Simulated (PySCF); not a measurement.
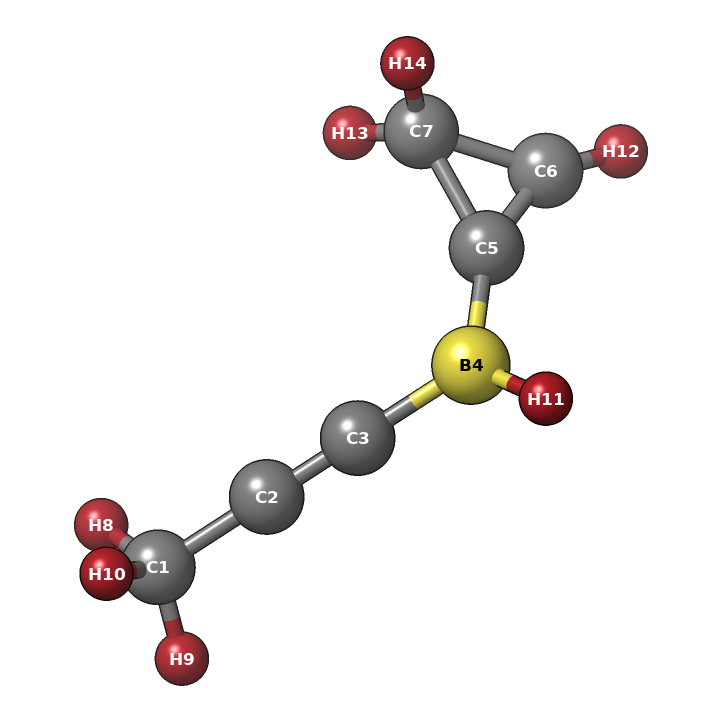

The computed structure is the end point of a GFN2-xTB optimisation. No frequency run is at hand to confirm it as a minimum. Method: B3LYP/pcJ-1 indirect spin-spin coupling, non-relativistic, gas phase (PySCF 2.14.0). Isotopes: 11B, 13C, 1H.

Give the spin–spin coupling constants of these pairs, with the number of bonds between them: C3/B4, B4/C5, B4/H11, C2/B4, B4/C6, C1/B4, B4/H12, B4/H13.

```
   pair  bonds apart  J (Hz)
 C3, B4            1    99.6
 B4, C5            1    93.9
B4, H11            1   139.8
 C2, B4            2    20.0
 B4, C6            2     3.2
 C1, B4            3     1.4
B4, H12            3     0.8
B4, H13            3    −0.8
```

The geometry is semi-empirical. Around B such bond lengths and angles can be off by a tenth of an ångström or more and by several degrees, and values that hang on the shape move with them.

The B3LYP/pcJ-1 indirect spin-spin coupling run behind this (14 atoms in its input) needed 75 s of wall time on one thread of Arm Neoverse N1, with a peak memory of 0.97 GiB. The host was shared, so the time is rough.
